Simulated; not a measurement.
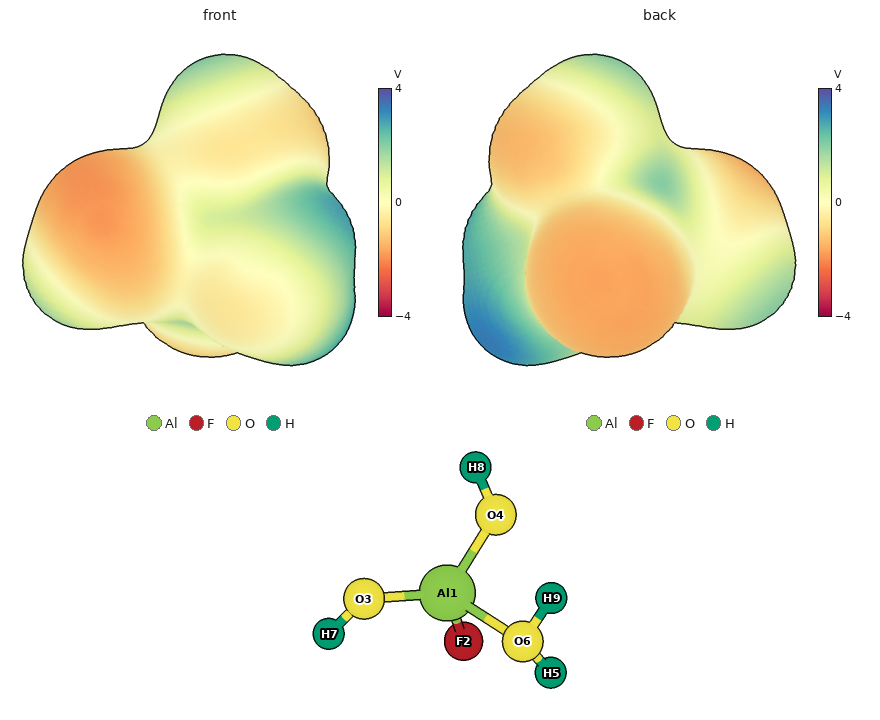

*AlFH4O3. The electrostatic potential painted on the density surface at 0.002 e/bohr³, seen from the front and from behind; the colour scale runs from red (negative) to blue (positive). The bare structure is drawn below in the same view.*

The calculation used RKS B3LYP/def2-SVP.

```xyz
9

Al   -0.4102    0.2738   -0.0562
F    -0.0922    1.7583   -0.7860
O    -1.7114   -0.6597   -0.6496
O     0.0414    0.0784    1.6019
H     1.9230    0.1999   -0.8854
O     1.3586   -0.4932   -0.5058
H    -2.1775   -0.4659   -1.4666
H    -0.5732   -0.0691    2.3245
H     1.6413   -0.6226    0.4231
```

Question: Which sites attract a positive test charge, and which a negative one?

Answer: A positive charge is drawn to the negative regions and a negative charge to the positive ones. The most negative region (about −1.9 V) lies over O3, the most positive (about +3.3 V) over H5. O3 is a likely acceptor of a hydrogen bond.

Timing: the B3LYP/def2-SVP relaxation behind this (9 atoms in its input) took 30 s on 2 threads of Arm Neoverse V1, with a peak memory of 0.18 GiB. The host was shared, and the program was a development build.
